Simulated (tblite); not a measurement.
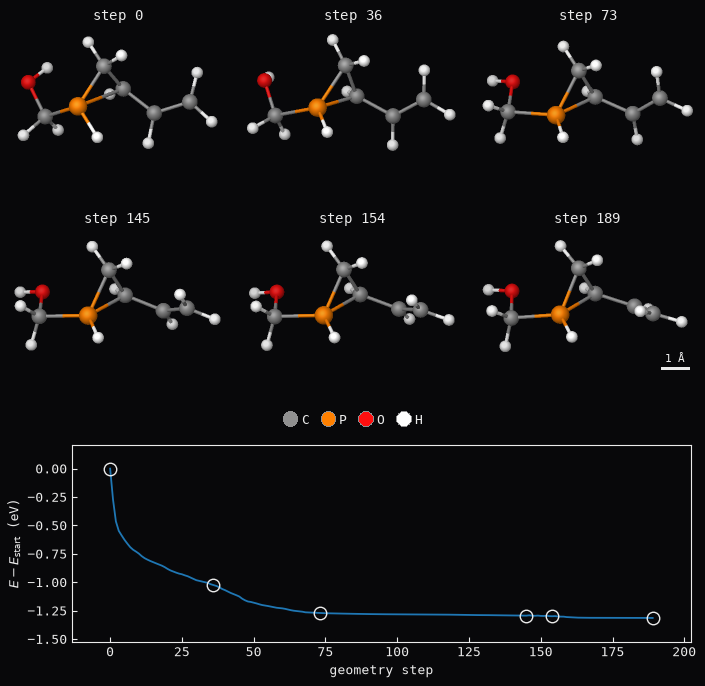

Frames of a relaxation of C5H10OP (charge +1), marked on the history of the run. Style: ball-and-stick. Shown face on.

Level of theory: GFN2-xTB geometry optimisation, gas phase (tblite). 

> Describe the path.

The largest move after the best rigid fit is that of an H atom, 2.27 Å. By element the largest moves are H 2.27 Å, P 0.69 Å, C 0.68 Å, O 0.65 Å. Among the contacts that change: C–P 2.249 → 1.821 Å, C–C 1.480 → 1.542 Å, C–P 1.807 → 1.845 Å, H–P 1.406 → 1.373 Å. Among the angles between lasting bonds that change: C–P–C 93.3° → 119.8°, C–P–H 95.6° → 118.5°, C–C–P 87.6° → 65.8°. Among other motions, torsion angles change about C–O by about 110°. Over 189 geometry steps the energy falls by 1.314 eV. The run took 1 s on 1 thread of Arm Neoverse V2, on a shared host. From step 0 to 36: an H atom moves most (0.79 Å), energy −1.025 eV. From step 36 to 73: an H atom moves most (0.87 Å), energy −0.246 eV. From step 73 to 145: an H atom moves most (0.91 Å), energy −0.023 eV. From step 145 to 154: an H atom moves most (0.23 Å), energy −0.005 eV. From step 154 to 189: an H atom moves most (0.41 Å), energy −0.015 eV.
